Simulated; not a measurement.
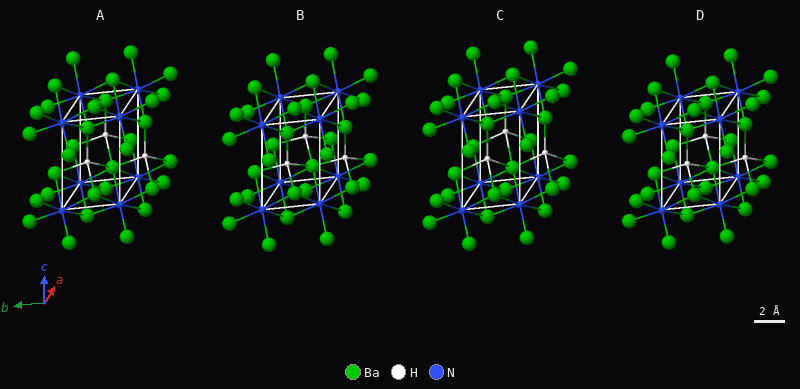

4 geometries from one relaxation of crystalline Ba₂HN (built on the ScCuS2 type) (coarse preliminary run), in shuffled order. The picture is a ball-and-stick view of the cell of the calculation, seen from a free direction.

Case: ScCuS2 type (P3m1, No. 156).

Method: DFT PBE, scalar-relativistic, plane waves, PAW. Settings: plane-wave cutoff 420 eV; k-point mesh 6 × 6 × 4; occupations gaussian; smearing width 0.1 eV; no spin polarisation; cell and atoms relaxed; force threshold 0.04 eV/Å; at most 70 steps.

Put them in the order of the run, from the start to the converged end.

B, D, A, C. They are steps 0, 1, 2, 8, at +110 meV per atom, +35.6 meV per atom, +17.6 meV per atom relative to the last. The atom that moves furthest relative to the cell is a Ba atom (0.28 Å along −c). By element the largest moves are Ba 0.28 Å, H 0.13 Å, N 0.07 Å. The volume changes by +9.1 %, with a = b 4.073 → 4.062 Å (−0.3 %), c 6.654 → 7.303 Å (+9.8 %). Among the contacts that change: Ba–H 2.418 → 2.749 Å, Ba–H 2.577 → 2.822 Å, Ba–N 2.784 → 2.704 Å, Ba–N 2.897 → 2.861 Å. Among the angles between lasting bonds that change: H–Ba–H 104.4° → 92.1°, Ba–H–Ba 104.4° → 92.1°, H–Ba–N 168.4° → 178.8°. The space group stays P3m1 (No. 156). After 5 accepted moves (8 points after the start) the energy has fallen by 110 meV per atom. Largest force component: 2 eV/Å at the start, 0.01 eV/Å at the end. Pressure: 0.75 GPa at the start and 0.06 GPa at the end. The line search rejected the trial step at point 4 of the run. At 2 points the geometry stayed and the basis and grid were re-selected for the new cell (energy shift of 2.9 meV per atom at most each time). Cost: 49 s on 1 thread of Arm Neoverse V2 (shared host), peak memory 0.34 GiB.
